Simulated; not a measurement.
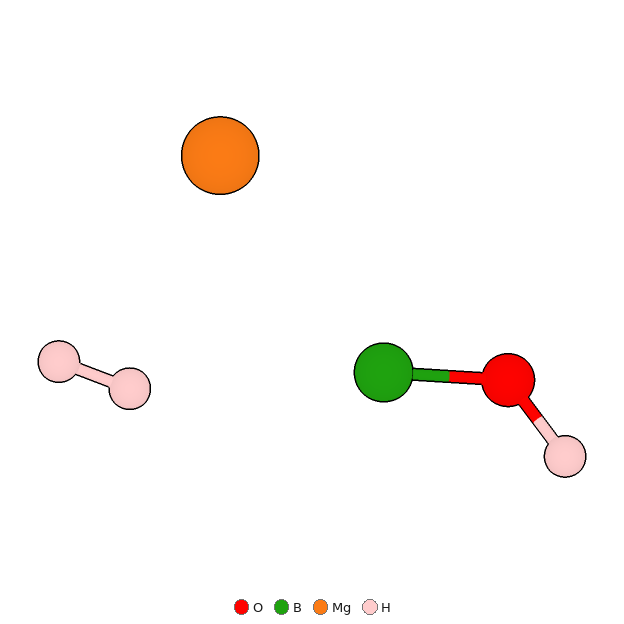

The geometry was computed by an optimisation with PBE0-D4/def2-TZVP. No frequency run is at hand to confirm it as a minimum. Level of theory: RKS PBE0-D4/def2-TZVPP.

Question: Estimate the HOMO energy (Kohn–Sham orbital).

Answer: −4.64 eV.

Question: Give the LUMO energy (Kohn–Sham orbital) at this level.

Answer: −1.48 eV.

Cost: a run of the PBE0-D4/def2-TZVPP calculation behind this (6 atoms in its input) needed 1.2 s of wall time on 2 threads of Arm Neoverse V2. The host was shared, so the time is rough. The program was a development build.
